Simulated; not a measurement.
# CuBr: the potential curve near its minimum, part 2 of 2

Wanted for CuBr: the potential curve near its minimum.

Gaussian bases. The steps go on from the part before.

**24. Bond length 2.1074 Å, r2SCAN-D4/def2-QZVPP**

Contents of input.yaml:

```yaml
crystal:
  periodic: [false, false, false]
  atoms:
    - { symbol: Cu, position_ang: [0.0, 0.0, 0.0] }
    - { symbol: Br, position_ang: [0.0, 0.0, 2.1074] }
basis:
  gaussian: { orbitals: def2-QZVPP.json }
hamiltonian:
  xc: r2scan
  dispersion: d4
```

Started as:

```
dft run input.yaml --threads 4 --pin off --max-ram 10240MiB --backend cpu --events-out ev --progress --plain --runs-dir out
```

Log (excerpt; [...] marks lines left out):

```text
Warning: RAYON_NUM_THREADS=4 ignored (pool sized by the plan → 4); use --threads N
[...]
Functional definition: r2SCAN
[...]
1029 factors; their error is unknown
[...]
mean field -114690.10114041 eV, -4214.7834771672 hartree, gradient 3.8e-5 eV, S^2 0.000000; 0 other end points of the search recorded, 0 dependent functions left out
reference -114690.10115418 eV, -4214.7834776733 hartree; 32, 32 occupied and 157, 157 virtual orbitals, 1029 factors
Total energy: -114690.10722053 eV, -4214.7837006077 hartree
```

It took 4.5 s on 4 threads of AMD EPYC (Zen 3), shared host; peak memory 0.26 GiB.

**25. Bond length 2.1626 Å, r2SCAN-D4/def2-QZVPP**

input.yaml: that of step 24 with these lines changed.

```diff
@@ -4,3 +4,3 @@
     - { symbol: Cu, position_ang: [0.0, 0.0, 0.0] }
-    - { symbol: Br, position_ang: [0.0, 0.0, 2.1074] }
+    - { symbol: Br, position_ang: [0.0, 0.0, 2.1626] }
 basis:
```

Started as:

```
dft run input.yaml --threads 4 --pin off --max-ram 10240MiB --backend cpu --events-out ev --progress --plain --runs-dir out
```

Log (excerpt; [...] marks lines left out):

```text
Warning: RAYON_NUM_THREADS=4 ignored (pool sized by the plan → 4); use --threads N
[...]
[... 1 set-up line as earlier in the session ...]
[...]
1029 factors; their error is unknown
[...]
mean field -114690.13406084 eV, -4214.7846869710 hartree, gradient 4.8e-5 eV, S^2 0.000000; 0 other end points of the search recorded, 0 dependent functions left out
reference -114690.13407462 eV, -4214.7846874774 hartree; 32, 32 occupied and 157, 157 virtual orbitals, 1029 factors
Total energy: -114690.14013806 eV, -4214.7849103047 hartree
```

Wall time 4.5 s (4 threads of AMD EPYC (Zen 3), shared host); peak memory 0.26 GiB.

**26. Bond length 2.2067 Å, r2SCAN-D4/def2-QZVPP**

input.yaml: that of step 25 with these lines changed.

```diff
@@ -4,3 +4,3 @@
     - { symbol: Cu, position_ang: [0.0, 0.0, 0.0] }
-    - { symbol: Br, position_ang: [0.0, 0.0, 2.1626] }
+    - { symbol: Br, position_ang: [0.0, 0.0, 2.2067] }
 basis:
```

Started as:

```
dft run input.yaml --threads 4 --pin off --max-ram 10240MiB --backend cpu --events-out ev --progress --plain --runs-dir out
```

Log (excerpt; [...] marks lines left out):

```text
Warning: RAYON_NUM_THREADS=4 ignored (pool sized by the plan → 4); use --threads N
[...]
[... 1 set-up line as earlier in the session ...]
[...]
1029 factors; their error is unknown
[...]
mean field -114690.12994965 eV, -4214.7845358874 hartree, gradient 1.4e-5 eV, S^2 0.000000; 0 other end points of the search recorded, 0 dependent functions left out
reference -114690.12996344 eV, -4214.7845363942 hartree; 32, 32 occupied and 157, 157 virtual orbitals, 1029 factors
Total energy: -114690.13602459 eV, -4214.7847591374 hartree
```

It took 4.8 s on 4 threads of AMD EPYC (Zen 3), shared host; peak memory 0.26 GiB.

**27. Bond length 2.2619 Å, r2SCAN-D4/def2-QZVPP**

input.yaml: that of step 26 with these lines changed.

```diff
@@ -4,3 +4,3 @@
     - { symbol: Cu, position_ang: [0.0, 0.0, 0.0] }
-    - { symbol: Br, position_ang: [0.0, 0.0, 2.2067] }
+    - { symbol: Br, position_ang: [0.0, 0.0, 2.2619] }
 basis:
```

Started as:

```
dft run input.yaml --threads 4 --pin off --max-ram 10240MiB --backend cpu --events-out ev --progress --plain --runs-dir out
```

Log (excerpt; [...] marks lines left out):

```text
Warning: RAYON_NUM_THREADS=4 ignored (pool sized by the plan → 4); use --threads N
[...]
[... 1 set-up line as earlier in the session ...]
[...]
1029 factors; their error is unknown
[...]
mean field -114690.09476394 eV, -4214.7832428362 hartree, gradient 1.5e-5 eV, S^2 0.000000; 0 other end points of the search recorded, 0 dependent functions left out
reference -114690.09477774 eV, -4214.7832433436 hartree; 32, 32 occupied and 157, 157 virtual orbitals, 1029 factors
Total energy: -114690.10083626 eV, -4214.7834659902 hartree
```

Wall time 4.4 s (4 threads of AMD EPYC (Zen 3), shared host); peak memory 0.25 GiB.

**28. Bond length 2.3281 Å, r2SCAN-D4/def2-QZVPP**

input.yaml: that of step 27 with these lines changed.

```diff
@@ -4,3 +4,3 @@
     - { symbol: Cu, position_ang: [0.0, 0.0, 0.0] }
-    - { symbol: Br, position_ang: [0.0, 0.0, 2.2619] }
+    - { symbol: Br, position_ang: [0.0, 0.0, 2.3281] }
 basis:
```

Started as:

```
dft run input.yaml --threads 4 --pin off --max-ram 10240MiB --backend cpu --events-out ev --progress --plain --runs-dir out
```

Log (excerpt; [...] marks lines left out):

```text
Warning: RAYON_NUM_THREADS=4 ignored (pool sized by the plan → 4); use --threads N
[...]
[... 1 set-up line as earlier in the session ...]
[...]
1029 factors; their error is unknown
[...]
mean field -114690.01858048 eV, -4214.7804431459 hartree, gradient 1.0e-5 eV, S^2 0.000000; 0 other end points of the search recorded, 0 dependent functions left out
reference -114690.01859431 eV, -4214.7804436540 hartree; 32, 32 occupied and 157, 157 virtual orbitals, 1029 factors
Total energy: -114690.02465051 eV, -4214.7806662155 hartree
```

It took 4.2 s on 4 threads of AMD EPYC (Zen 3), shared host; peak memory 0.25 GiB.

**29. Bond length 2.4053 Å, r2SCAN-D4/def2-QZVPP**

input.yaml: that of step 28 with these lines changed.

```diff
@@ -4,3 +4,3 @@
     - { symbol: Cu, position_ang: [0.0, 0.0, 0.0] }
-    - { symbol: Br, position_ang: [0.0, 0.0, 2.3281] }
+    - { symbol: Br, position_ang: [0.0, 0.0, 2.4053] }
 basis:
```

Started as:

```
dft run input.yaml --threads 4 --pin off --max-ram 10240MiB --backend cpu --events-out ev --progress --plain --runs-dir out
```

Log (excerpt; [...] marks lines left out):

```text
Warning: RAYON_NUM_THREADS=4 ignored (pool sized by the plan → 4); use --threads N
[...]
[... 1 set-up line as earlier in the session ...]
[...]
1029 factors; their error is unknown
[...]
mean field -114689.89598650 eV, -4214.7759379004 hartree, gradient 1.2e-5 eV, S^2 0.000000; 0 other end points of the search recorded, 0 dependent functions left out
reference -114689.89600037 eV, -4214.7759384098 hartree; 32, 32 occupied and 157, 157 virtual orbitals, 1029 factors
Total energy: -114689.90205653 eV, -4214.7761609697 hartree
```

Run time: 5.4 s. Hardware: 4 threads of AMD EPYC (Zen 3), shared host; peak memory 0.25 GiB.

**30. Bond length 2.5157 Å, r2SCAN-D4/def2-QZVPP**

input.yaml: that of step 29 with these lines changed.

```diff
@@ -4,3 +4,3 @@
     - { symbol: Cu, position_ang: [0.0, 0.0, 0.0] }
-    - { symbol: Br, position_ang: [0.0, 0.0, 2.4053] }
+    - { symbol: Br, position_ang: [0.0, 0.0, 2.5157] }
 basis:
```

Started as:

```
dft run input.yaml --threads 4 --pin off --max-ram 10240MiB --backend cpu --events-out ev --progress --plain --runs-dir out
```

Log (excerpt; [...] marks lines left out):

```text
Warning: RAYON_NUM_THREADS=4 ignored (pool sized by the plan → 4); use --threads N
[...]
[... 1 set-up line as earlier in the session ...]
[...]
1029 factors; their error is unknown
[...]
mean field -114689.68054971 eV, -4214.7680207442 hartree, gradient 2.4e-5 eV, S^2 0.000000; 0 other end points of the search recorded, 0 dependent functions left out
reference -114689.68056364 eV, -4214.7680212562 hartree; 32, 32 occupied and 157, 157 virtual orbitals, 1029 factors
Total energy: -114689.68663330 eV, -4214.7682443122 hartree
```

Wall time 5.4 s (4 threads of AMD EPYC (Zen 3), shared host); peak memory 0.25 GiB.

**31. Bond length 1.9419 Å, B3LYP-D4/def2-QZVPP**

Contents of input.yaml:

```yaml
crystal:
  periodic: [false, false, false]
  atoms:
    - { symbol: Cu, position_ang: [0.0, 0.0, 0.0] }
    - { symbol: Br, position_ang: [0.0, 0.0, 1.9419] }
basis:
  gaussian: { orbitals: def2-QZVPP.json }
hamiltonian:
  xc: { name: B3LYP }
  dispersion: d4
```

Started as:

```
dft run input.yaml --threads 4 --pin off --max-ram 10240MiB --backend cpu --events-out ev --progress --plain --runs-dir out
```

Log (excerpt; [...] marks lines left out):

```text
Warning: RAYON_NUM_THREADS=4 ignored (pool sized by the plan → 4); use --threads N
[...]
Functional definition: B3LYP
[...]
1174 factors; their error is unknown
[...]
mean field -114692.55947101 eV, -4214.8738191505 hartree, gradient 6.2e-5 eV, S^2 0.000000; 0 other end points of the search recorded, 0 dependent functions left out
reference -114692.55966611 eV, -4214.8738263205 hartree; 32, 32 occupied and 157, 157 virtual orbitals, 1174 factors
Total energy: -114692.61769254 eV, -4214.8759587524 hartree
```

Wall time 4.5 s (4 threads of AMD EPYC (Zen 3), shared host); peak memory 0.38 GiB.

**32. Bond length 2.0302 Å, B3LYP-D4/def2-QZVPP**

input.yaml: that of step 31 with these lines changed.

```diff
@@ -4,3 +4,3 @@
     - { symbol: Cu, position_ang: [0.0, 0.0, 0.0] }
-    - { symbol: Br, position_ang: [0.0, 0.0, 1.9419] }
+    - { symbol: Br, position_ang: [0.0, 0.0, 2.0302] }
 basis:
```

Started as:

```
dft run input.yaml --threads 4 --pin off --max-ram 10240MiB --backend cpu --events-out ev --progress --plain --runs-dir out
```

Log (excerpt; [...] marks lines left out):

```text
Warning: RAYON_NUM_THREADS=4 ignored (pool sized by the plan → 4); use --threads N
[...]
[... 1 set-up line as earlier in the session ...]
[...]
1174 factors; their error is unknown
[...]
mean field -114692.95791507 eV, -4214.8884616998 hartree, gradient 2.4e-5 eV, S^2 0.000000; 0 other end points of the search recorded, 0 dependent functions left out
reference -114692.95811178 eV, -4214.8884689287 hartree; 32, 32 occupied and 157, 157 virtual orbitals, 1174 factors
Total energy: -114693.01604544 eV, -4214.8905979515 hartree
```

Wall time 4.7 s (4 threads of AMD EPYC (Zen 3), shared host); peak memory 0.38 GiB.

**33. Bond length 2.1074 Å, B3LYP-D4/def2-QZVPP**

input.yaml: that of step 32 with these lines changed.

```diff
@@ -4,3 +4,3 @@
     - { symbol: Cu, position_ang: [0.0, 0.0, 0.0] }
-    - { symbol: Br, position_ang: [0.0, 0.0, 2.0302] }
+    - { symbol: Br, position_ang: [0.0, 0.0, 2.1074] }
 basis:
```

Started as:

```
dft run input.yaml --threads 4 --pin off --max-ram 10240MiB --backend cpu --events-out ev --progress --plain --runs-dir out
```

Log (excerpt; [...] marks lines left out):

```text
Warning: RAYON_NUM_THREADS=4 ignored (pool sized by the plan → 4); use --threads N
[...]
[... 1 set-up line as earlier in the session ...]
[...]
1174 factors; their error is unknown
[...]
mean field -114693.14121183 eV, -4214.8951977314 hartree, gradient 3.0e-5 eV, S^2 0.000000; 0 other end points of the search recorded, 0 dependent functions left out
reference -114693.14140986 eV, -4214.8952050090 hartree; 32, 32 occupied and 157, 157 virtual orbitals, 1174 factors
Total energy: -114693.19924650 eV, -4214.8973304661 hartree
```

Run time: 4.3 s. Hardware: 4 threads of AMD EPYC (Zen 3), shared host; peak memory 0.38 GiB.

**34. Bond length 2.1626 Å, B3LYP-D4/def2-QZVPP**

input.yaml: that of step 33 with these lines changed.

```diff
@@ -4,3 +4,3 @@
     - { symbol: Cu, position_ang: [0.0, 0.0, 0.0] }
-    - { symbol: Br, position_ang: [0.0, 0.0, 2.1074] }
+    - { symbol: Br, position_ang: [0.0, 0.0, 2.1626] }
 basis:
```

Started as:

```
dft run input.yaml --threads 4 --pin off --max-ram 10240MiB --backend cpu --events-out ev --progress --plain --runs-dir out
```

Log (excerpt; [...] marks lines left out):

```text
Warning: RAYON_NUM_THREADS=4 ignored (pool sized by the plan → 4); use --threads N
[...]
[... 1 set-up line as earlier in the session ...]
[...]
1174 factors; their error is unknown
[...]
mean field -114693.20331904 eV, -4214.8974801291 hartree, gradient 2.5e-5 eV, S^2 0.000000; 0 other end points of the search recorded, 0 dependent functions left out
reference -114693.20351798 eV, -4214.8974874403 hartree; 32, 32 occupied and 157, 157 virtual orbitals, 1174 factors
Total energy: -114693.26127553 eV, -4214.8996099909 hartree
```

It took 4.9 s on 4 threads of AMD EPYC (Zen 3), shared host; peak memory 0.38 GiB.

**35. Bond length 2.2067 Å, B3LYP-D4/def2-QZVPP**

input.yaml: that of step 34 with these lines changed.

```diff
@@ -4,3 +4,3 @@
     - { symbol: Cu, position_ang: [0.0, 0.0, 0.0] }
-    - { symbol: Br, position_ang: [0.0, 0.0, 2.1626] }
+    - { symbol: Br, position_ang: [0.0, 0.0, 2.2067] }
 basis:
```

Started as:

```
dft run input.yaml --threads 4 --pin off --max-ram 10240MiB --backend cpu --events-out ev --progress --plain --runs-dir out
```

Log (excerpt; [...] marks lines left out):

```text
Warning: RAYON_NUM_THREADS=4 ignored (pool sized by the plan → 4); use --threads N
[...]
[... 1 set-up line as earlier in the session ...]
[...]
1174 factors; their error is unknown
[...]
mean field -114693.22101901 eV, -4214.8981305912 hartree, gradient 2.3e-5 eV, S^2 0.000000; 0 other end points of the search recorded, 0 dependent functions left out
reference -114693.22121868 eV, -4214.8981379290 hartree; 32, 32 occupied and 157, 157 virtual orbitals, 1174 factors
Total energy: -114693.27890730 eV, -4214.9002579465 hartree
```

It took 4.5 s on 4 threads of AMD EPYC (Zen 3), shared host; peak memory 0.38 GiB.

**36. Bond length 2.2619 Å, B3LYP-D4/def2-QZVPP**

input.yaml: that of step 35 with these lines changed.

```diff
@@ -4,3 +4,3 @@
     - { symbol: Cu, position_ang: [0.0, 0.0, 0.0] }
-    - { symbol: Br, position_ang: [0.0, 0.0, 2.2067] }
+    - { symbol: Br, position_ang: [0.0, 0.0, 2.2619] }
 basis:
```

Started as:

```
dft run input.yaml --threads 4 --pin off --max-ram 10240MiB --backend cpu --events-out ev --progress --plain --runs-dir out
```

Log (excerpt; [...] marks lines left out):

```text
Warning: RAYON_NUM_THREADS=4 ignored (pool sized by the plan → 4); use --threads N
[...]
[... 1 set-up line as earlier in the session ...]
[...]
1174 factors; their error is unknown
[...]
mean field -114693.21125218 eV, -4214.8977716667 hartree, gradient 1.9e-5 eV, S^2 0.000000; 0 other end points of the search recorded, 0 dependent functions left out
reference -114693.21145275 eV, -4214.8977790375 hartree; 32, 32 occupied and 157, 157 virtual orbitals, 1174 factors
Total energy: -114693.26904866 eV, -4214.8998956483 hartree
```

It took 4.6 s on 4 threads of AMD EPYC (Zen 3), shared host; peak memory 0.38 GiB.

**37. Bond length 2.3281 Å, B3LYP-D4/def2-QZVPP**

input.yaml: that of step 36 with these lines changed.

```diff
@@ -4,3 +4,3 @@
     - { symbol: Cu, position_ang: [0.0, 0.0, 0.0] }
-    - { symbol: Br, position_ang: [0.0, 0.0, 2.2619] }
+    - { symbol: Br, position_ang: [0.0, 0.0, 2.3281] }
 basis:
```

Started as:

```
dft run input.yaml --threads 4 --pin off --max-ram 10240MiB --backend cpu --events-out ev --progress --plain --runs-dir out
```

Log (excerpt; [...] marks lines left out):

```text
Warning: RAYON_NUM_THREADS=4 ignored (pool sized by the plan → 4); use --threads N
[...]
[... 1 set-up line as earlier in the session ...]
[...]
1174 factors; their error is unknown
[...]
mean field -114693.16307962 eV, -4214.8960013579 hartree, gradient 2.0e-5 eV, S^2 0.000000; 0 other end points of the search recorded, 0 dependent functions left out
reference -114693.16328126 eV, -4214.8960087680 hartree; 32, 32 occupied and 157, 157 virtual orbitals, 1174 factors
Total energy: -114693.22075953 eV, -4214.8981210554 hartree
```

Run time: 5.3 s. Hardware: 4 threads of AMD EPYC (Zen 3), shared host; peak memory 0.38 GiB.

**38. Bond length 2.4053 Å, B3LYP-D4/def2-QZVPP**

input.yaml: that of step 37 with these lines changed.

```diff
@@ -4,3 +4,3 @@
     - { symbol: Cu, position_ang: [0.0, 0.0, 0.0] }
-    - { symbol: Br, position_ang: [0.0, 0.0, 2.3281] }
+    - { symbol: Br, position_ang: [0.0, 0.0, 2.4053] }
 basis:
```

Started as:

```
dft run input.yaml --threads 4 --pin off --max-ram 10240MiB --backend cpu --events-out ev --progress --plain --runs-dir out
```

Log (excerpt; [...] marks lines left out):

```text
Warning: RAYON_NUM_THREADS=4 ignored (pool sized by the plan → 4); use --threads N
[...]
[... 1 set-up line as earlier in the session ...]
[...]
1174 factors; their error is unknown
[...]
mean field -114693.07000714 eV, -4214.8925810074 hartree, gradient 2.3e-5 eV, S^2 0.000000; 0 other end points of the search recorded, 0 dependent functions left out
reference -114693.07021001 eV, -4214.8925884626 hartree; 32, 32 occupied and 157, 157 virtual orbitals, 1174 factors
Total energy: -114693.12755323 eV, -4214.8946957870 hartree
```

It took 4.8 s on 4 threads of AMD EPYC (Zen 3), shared host; peak memory 0.37 GiB.

**39. Bond length 2.5157 Å, B3LYP-D4/def2-QZVPP**

input.yaml: that of step 38 with these lines changed.

```diff
@@ -4,3 +4,3 @@
     - { symbol: Cu, position_ang: [0.0, 0.0, 0.0] }
-    - { symbol: Br, position_ang: [0.0, 0.0, 2.4053] }
+    - { symbol: Br, position_ang: [0.0, 0.0, 2.5157] }
 basis:
```

Started as:

```
dft run input.yaml --threads 4 --pin off --max-ram 10240MiB --backend cpu --events-out ev --progress --plain --runs-dir out
```

Log (excerpt; [...] marks lines left out):

```text
Warning: RAYON_NUM_THREADS=4 ignored (pool sized by the plan → 4); use --threads N
[...]
[... 1 set-up line as earlier in the session ...]
[...]
1174 factors; their error is unknown
[...]
mean field -114692.89153799 eV, -4214.8860223869 hartree, gradient 5.6e-5 eV, S^2 0.000000; 0 other end points of the search recorded, 0 dependent functions left out
reference -114692.89174256 eV, -4214.8860299048 hartree; 32, 32 occupied and 157, 157 virtual orbitals, 1174 factors
Total energy: -114692.94896884 eV, -4214.8881329317 hartree
```

Run time: 4.4 s. Hardware: 4 threads of AMD EPYC (Zen 3), shared host; peak memory 0.37 GiB.

**40. Geometries side by side**

```
             level  Cu1–Br2 (Å)  rotational constants (MHz)  dipole (D)  CPU time
PBE0-D4/def2-TZVPP       2.2067                      2964.2        4.98      50 s
```

Constants are for the commonest isotopes at the equilibrium geometry; times are CPU times of the relaxations.

**41. The curves**

Energy above each level's lowest point, in eV:

```
bond length (Å)  PBE0-D4/def2-QZVPP  PBE-D4/def2-QZVPP  r2SCAN-D4/def2-QZVPP  B3LYP-D4/def2-QZVPP
         1.9419              0.5960             0.5674                0.5134               0.6612
         2.0302              0.2222             0.2037                0.1716               0.2629
         2.1074              0.0580             0.0482                0.0329               0.0797
         2.1626              0.0084             0.0042                0.0000               0.0176
         2.2067              0.0000             0.0000                0.0041               0.0000
         2.2619              0.0208             0.0253                0.0393               0.0099
         2.3281              0.0812             0.0900                0.1155               0.0581
         2.4053              0.1876             0.1998                0.2381               0.1514
         2.5157              0.3835             0.3973                0.4535               0.3299
```

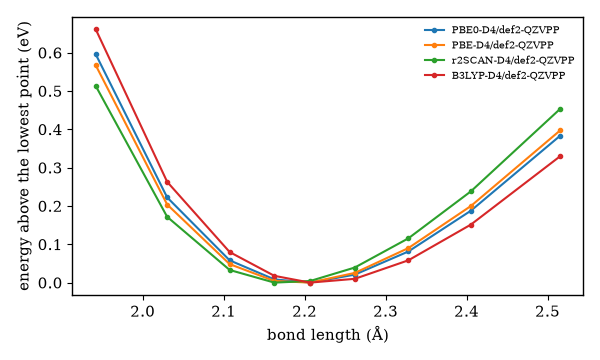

The curves; lines join the points.

From a polynomial through each level's points:

```
               level  re (Å)  ωe (cm⁻¹)  CPU time of the points
  PBE0-D4/def2-QZVPP  2.1997        302                   2 min
   PBE-D4/def2-QZVPP  2.1921        305                    74 s
r2SCAN-D4/def2-QZVPP  2.1768        313                 2.2 min
 B3LYP-D4/def2-QZVPP  2.2173        294                 2.3 min
```

**42. Summary of results**

The summary covers parts 1 to 2.

| quantity | value |
| --- | --- |
| Cu1–Br2 at PBE0-D4/def2-TZVPP | 2.207 Å |
| re, B3LYP-D4/def2-QZVPP | 2.2173 Å |
| ωe, B3LYP-D4/def2-QZVPP | 294 cm⁻¹ |

**Reading.** The minimum moves by 0.040 Å and the harmonic frequency by 19 cm⁻¹ across the levels.
